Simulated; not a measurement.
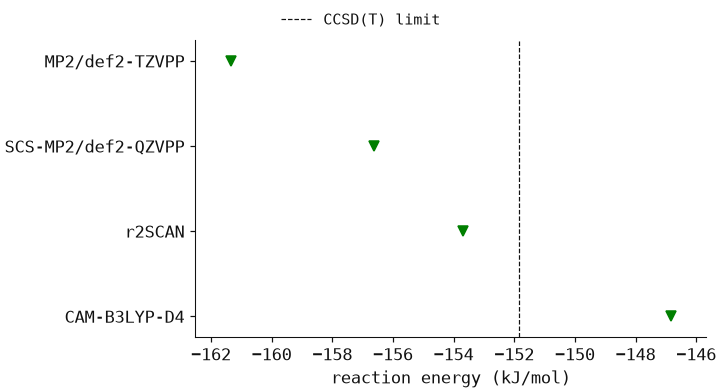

Electronic reaction energy of AlBH₂F₂ (F[B](F)[AlH2]) + CH₅NS (NCS) → CH₆AlNS (NC[S][AlH2]) + BHF₂ (FBF) (SMILES in brackets) at several levels (functionals in def2-TZVPP unless a basis is named), isolated molecules at PBE0-D4 triple-zeta geometries, minima by their frequencies, no zero-point or thermal terms. The line is frozen-core CCSD(T) at the basis limit (MP2 extrapolated from triple and quadruple zeta, plus CCSD(T) less MP2 in a smaller set). No dispersion term is added to r2SCAN. The distance of MP2/def2-TZVPP and SCS-MP2/def2-QZVPP to the limit includes basis error.

### What range do the values span, the line included?

From −161.4 kJ/mol (MP2/def2-TZVPP) to −146.8 kJ/mol (CAM-B3LYP-D4).

### What do zero-point energy and temperature add?

Zero-point change 5.5 kJ/mol; at 298.15 K and 1 bar the CCSD(T) limit plus thermal terms gives an enthalpy of reaction of −147.6 and a free energy of −144.1 kJ/mol (harmonic PBE0-D4 modes, ideal gas).

Note: one conformer of each flexible molecule.
